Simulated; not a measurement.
# How the lattice of NaF takes up heat

A single layer of NaF with a square cell, 2.4 Å from its lowest to its highest nuclei, with a = 3.192 Å in the plane. The phonons behind the curve were computed with PBEsol from force constants that density-functional perturbation theory gave on 4 × 4 × 1 wavevectors.

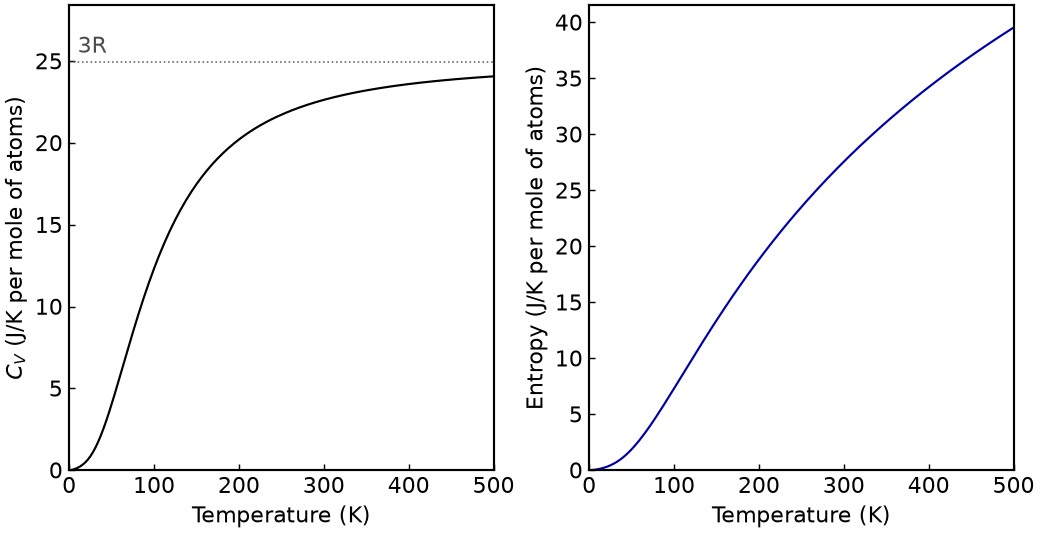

At 300 K the heat capacity is 22.6 J/K per mole of atoms, 91 % of the classical 3R = 24.9. Half of 3R is reached at 101 K and 90 % at 288 K. The highest phonon frequency is 379 cm⁻¹, which corresponds to 545 K: far below that temperature the stiffest modes are hardly excited. The vibrational entropy at 300 K is 27.6 J/K per mole of atoms. All of this is harmonic, at constant volume.

Cost of the run (DFPT phonons, PBEsol, NaF, 4 atoms, k-mesh 8×8×1, cutoff 420 eV, q-mesh 4×4×1): 3.9 min of wall time on 8 threads of Arm Neoverse N1, shared host.
